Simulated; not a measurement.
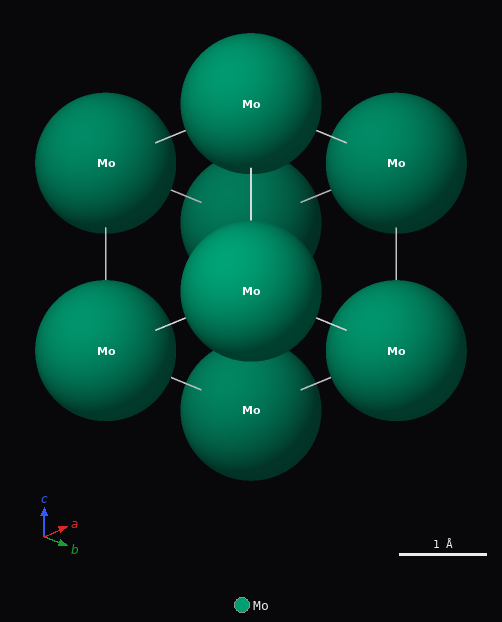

*The structure as given in the input (spheres-only view of the cell of the calculation, seen at an oblique angle).*

# Single-point calculation, with input and output: Mo

- system: Mo (Pm-3m, 1 atom in the cell)
- method: DFT, PBE, all-electron PAW with datasets made for the crystal, scalar-relativistic, no spin polarisation

Its volume is 0.75 times that of the source entry. It belongs to a series of runs on one base structure; here: volume scaled by 0.75, crystal datasets.

## Input file
```yaml
crystal:
  lattice:
    - [2.3655063155, 0.0, 0.0]
    - [0.0, 2.3655063155, 0.0]
    - [0.0, 0.0, 2.3655063155]
  atoms:
    - { symbol: Mo, position: [0.0, 0.0, 0.0] }
kpoints:
  mp_grid: { grid: [16, 16, 16] }
scf:
  occupations: { method: fermi_dirac, width: 0.08 }
hamiltonian:
  xc: pbe
  pseudopotentials: { kind: all_electron, datasets: crystal }
output:
  forces: true
  stress: true
  eigenvalues: true
```

Run on 1 thread of Arm Neoverse V2, 112 GiB of memory available, shared host.

Launch command:
```bash
dft run input.yaml --threads 1 --pin off --max-ram 2048MiB --backend cpu --events-out ev --progress --plain --runs-dir out
```

## The program's output
```
hamiltonian.pseudopotentials.datasets: crystal makes datasets for this crystal and solves the spheres of its atoms anew in each pass: cutoff 360.0 eV, the density's 1440.0 eV; recipe 3c56ea9e60ee.33, for an error of 0.50 meV an atom under PBE, 0.5 meV for the cell; an energy difference from a run of another recipe may be off by several times the error for the cell, under r2SCAN by more, where some 0.1 meV an atom stays at smaller errors; Mo in spheres of 1.180 Å, 14 of its electrons in bands
Engine: dft, aarch64-unknown-linux-gnu
Pseudopotentials: kind: all_electron
Pseudopotential: Mo, paw, valence charge 14, recommended cutoff 360 eV (normal), crystal/all_electron/pbe/scalar/gaussian/Mo, Koelling and Harmon's equation, gaussian nucleus
Functional definition: PBE
  parameter kappa = 0.804
  parameter beta = 0.06672455060314922
  exchange = pbe_x(kappa = kappa, mu = beta*pi^2/3)
  correlation = pbe_c(beta = beta)
Crystal: 1 atoms, lattice volume = 13.236 Å³
Basis set: ecut = 360 eV, 203 PW (Γ), exchange–correlation on 30×30×30 points (8 copies of the dense FFT grid, shifted against one another)
Bands: 11, of which v1, the nominal top of the filled ones, is band 7 counted from 1 (6 counted from 0)
Symmetry: 48 space group operations
Space group: Pm-3m (ITA 221), of the structure as read, at distance tolerance 2.4e-5 Å
k-points: 165 of 4096
Non-local potential: Mo, projectors of the file, l = 0: 2, l = 1: 2, l = 2: 2
PAW form: soft (Blöchl's): semilocal exchange-correlation on the pseudo side does not see the compensation charge
PAW one-centre angular grid: Mo, 590 points (default); XC on its mesh's 1833 points in the sphere
Initial density: superposition of atomic densities (neutral atoms: chi_scale 0, normalization atom)
Initial wavefunctions: pseudopotential atomic-orbital guess
Functional: x = pbe(κ = 0.804, μ = 0.2195149727645171), c = pbe(β = 0.06672455060314922)
iter 1 solved again at ethr=4.63e-3 eV; its pass at ethr=1.00e-1 eV (dr2=6.48e-1 eV) is discarded
SCF iter   1: F=—  HF=-110175.879366 eV  |F-HF|=—  |Δ(HF+E_count)|=         —  Δρ=8.37e-2  dr2=6.75e-1  ethr=4.63e-3  ⟨swp⟩=2.3  Hψ=9672  notcnv=0
preconditioner: auto → none  [metal: Δε(μ)=0.039 eV  Ē_g=9.856 eV  σ=0.080 eV  W_gap=0.12  n_scr=6 (ndim 8)  ℏωp=25.0 eV  f_vac=0.000  D(μ)=0.98/eV (n_scr^D=6)  sad-step TF]
SCF iter   2: F=—  HF=-110175.705090 eV  |F-HF|=—  |Δ(HF+E_count)|=   1.74e-1  Δρ=4.68e-2  dr2=1.95e-1  ethr=4.63e-3  ⟨swp⟩=2.0  Hψ=3634  notcnv=0  defer=1
iter 3 solved again at ethr=4.17e-5 eV; its pass at ethr=1.39e-3 eV (dr2=5.84e-3 eV) is discarded
SCF iter   3: F=—  HF=-110175.659825 eV  |F-HF|=—  |Δ(HF+E_count)|=   4.53e-2  Δρ=8.70e-3  dr2=6.00e-3  ethr=4.17e-5  ⟨swp⟩=2.1  Hψ=8732  notcnv=0  defer=6
SCF iter   4: F=—  HF=-110175.661555 eV  |F-HF|=—  |Δ(HF+E_count)|=   1.73e-3  Δρ=3.03e-3  dr2=1.19e-3  ethr=4.17e-5  ⟨swp⟩=3.0  Hψ=4443  notcnv=0  defer=2
SCF iter   5: F=—  HF=-110175.661693 eV  |F-HF|=—  |Δ(HF+E_count)|=   1.37e-4  Δρ=3.89e-4  dr2=3.59e-6  ethr=8.52e-6  ⟨swp⟩=3.0  Hψ=4707  notcnv=0  defer=2
SCF iter   6: F=—  HF=-110175.661711 eV  |F-HF|=—  |Δ(HF+E_count)|=   1.88e-5  Δρ=1.36e-4  dr2=1.28e-6  ethr=2.57e-8  ⟨swp⟩=3.0  Hψ=3580  notcnv=0
SCF iter   7: F=-110175.661712 eV  HF=-110175.661712 eV  |F-HF|=1.05e-8  |Δ(HF+E_count)|=   2.17e-7  Δρ=1.44e-5  dr2=1.84e-8  ethr=9.12e-9  ⟨swp⟩=3.0  Hψ=3521  notcnv=0
SCF 1 converged in 7 iterations: F = -110175.661711 eV  dr2 = 1.84e-8
  Residual-converged pass: ⟨swp⟩=3.7  Hψ=4238  notcnv=0  max |occ|·‖R‖ = 3.7e-6 eV (tolerance 3.7e-6 eV)  dr2=1.87e-8  dr2_onsite=8.14e-9  max |Δocc| = 2.7e-8
  greatest PAW one-centre occupation: 0.993 electrons in one spin orbital (limit 2), on the Mo atom at site 0 (counted from 0), in its partial waves of l = 0
```

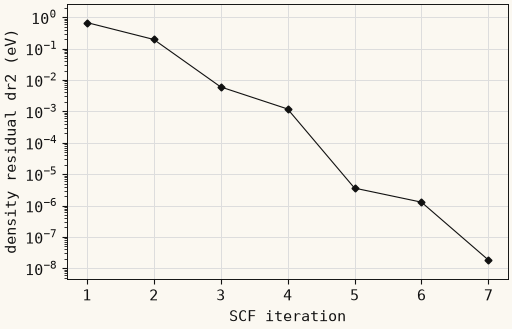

*Convergence of the self-consistent field: density residual dr2 against the SCF iteration.*

The residual falls at every step.

```
SCF converged after 7 iterations
Free energy (F): -110175.661711 eV
Harris-Foulkes:  -110175.661711 eV  (|F-HF|=1.05e-8)
Internal energy: -110175.642151 eV  (E = F + TS)
E sigma→0 (E₀):  -110175.651931 eV
Entropy (-TS):   -0.019560 eV (-19.560 meV/atom)
Past the cutoff: the bands carry plane waves up to 1.75 times it, of which those up to 1.5 times it add -0.000420 eV an atom, each by itself; the spheres take 0.000178 eV an atom off the energy for waves past 1.75 times it
By the cutoff:   a pressure is off by up to 0.007 GPa (1.2 times the spheres' own share and the shells' term, over an atom's volume, and 0.004 GPa: a bound that held against runs at twice the plane waves)
Past the cutoffs: a stress includes 0.0011 GPa for waves and charges beyond them, in addition to the slope of what the spheres take
In the spheres:  the bands' charges fall short by 9.1e-8 e at most (sound up to 1e-3)
Fermi energy:    28.108078 eV
--- Per-component energies (eV) ---
  E_band       = 41.407367
  E_kinetic    = 373.778176
  E_local      = -551.787614  (includes V_loc(G=0)·N_el)
  E_nonlocal   = 62.621153
  E_hartree    = 293.401245
  E_xc         = -144.180980
  E_vxc        = -188.210771  (∫ρ·V_xc dr)
  E_paw        = -110749.356355  (= ΣΔE_a)
  E_vpaw       = -2474.299446  (= ΣTr[D̂ρ^β])
  E_ewald      = -1692.616756
  E_smearing   = -0.019560  (= −TS)
  E_closure    = 2232.498981  (closes the sum)
  Σ components = -110175.661711   (vs F -110175.661711, Δ=0.00e0)
  The terms above E_closure are by the made datasets' own strengths, without shells solved beside the bands.
--- Forces (eV/Å), atoms counted from 1 ---
  atom   1  Mo     0.00000000     0.00000000    -0.00000000
  max |Σ_I F_I| component: 8.22e-33 eV/Å
--- Stress (GPa, compression-positive) ---
       96.365697       0.000000       0.000000
        0.000000      96.365697       0.000000
        0.000000       0.000000      96.365697
  P = ⅓ Tr σ = 96.3657 GPa (963.657 kbar)
--- Band table (eV; the first three rows and the last of 165) ---
  k-point 0: bands = ["-33.4002", "-5.6914", "-5.6914", "-5.6914", "20.8839", "22.1933", "22.1933", "33.7105", "33.7105", "33.7105"]
  k-point 1: bands = ["-33.3808", "-5.8320", "-5.6795", "-5.6795", "21.0408", "22.2362", "22.4195", "33.4305", "33.4305", "33.7297"]
  k-point 2: bands = ["-33.3252", "-6.2220", "-5.6454", "-5.6454", "21.4150", "22.3605", "23.1443", "32.7057", "32.7057", "33.7849"]
  k-point 164: bands = ["-31.8527", "-7.9155", "-7.9155", "-7.9155", "22.5029", "22.5029", "22.5029", "34.9664", "37.4330", "37.4330"]
```

## Results in brief

| quantity | value |
| --- | --- |
| outcome | converged |
| space group (tolerance 0.01 Å) | Pm-3m (221) |
| electrons in bands (core shells apart) | 14 |
| free energy | −110175.6617 eV |
| Fermi energy | 28.108 eV |
| pressure | 96.37 GPa |
| largest force (length of the vector) | under 0.001 eV/Å |
| wall time | 6 s |
| peak memory | 0.38 GiB |

## Notes

The cell is under a pressure of 96 GPa at this level, so it is not at its equilibrium volume.
